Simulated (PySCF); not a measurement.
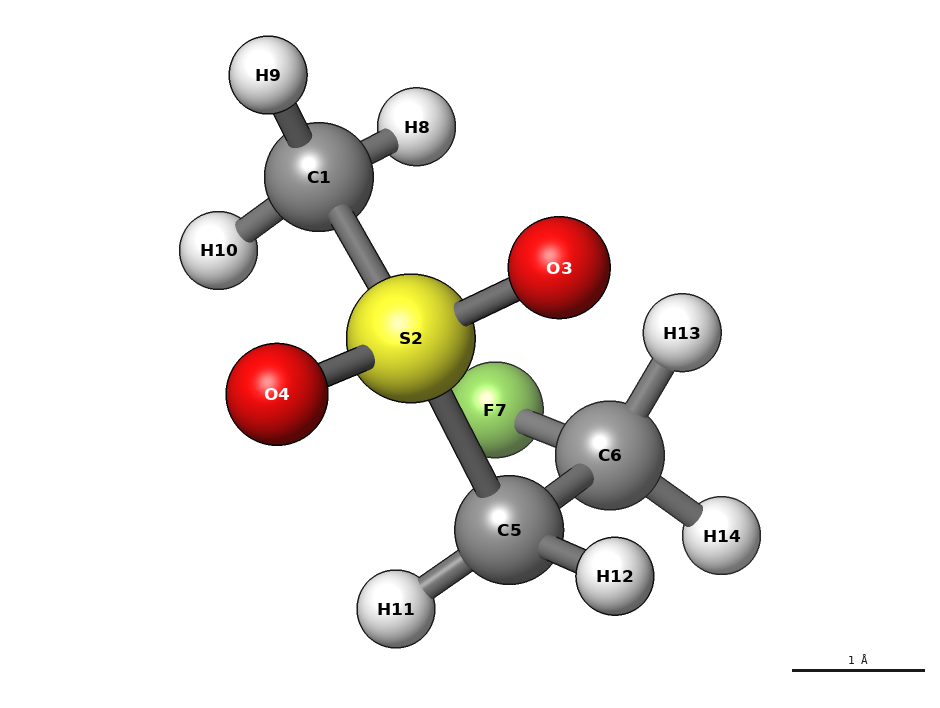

Orthographic view with a scale bar. Geometry: a frame of a GFN2-xTB molecular-dynamics simulation, not a minimum.

Reconstruct the coordinates (Å) as seen: x to the right, y up, z towards the viewer, origin at the mean of the atomic positions.

```xyz
14
C3H7FO2S
C   -1.10   1.41   0.03
S   -0.40   0.18   1.11
O    0.72   0.72   1.77
O   -1.42  -0.24   2.03
C    0.34  -1.27   0.12
C    1.10  -0.70  -1.03
F    0.24  -0.36  -2.05
H   -0.36   1.79  -0.56
H   -1.49   2.18   0.68
H   -1.86   0.85  -0.52
H   -0.52  -1.87  -0.13
H    1.14  -1.62   0.83
H    1.65   0.23  -0.77
H    1.95  -1.31  -1.52
```

The PBE0/pcSseg-1 NMR shielding run behind this (14 atoms in its input) took 47 s of wall time on one thread (processor not recorded).
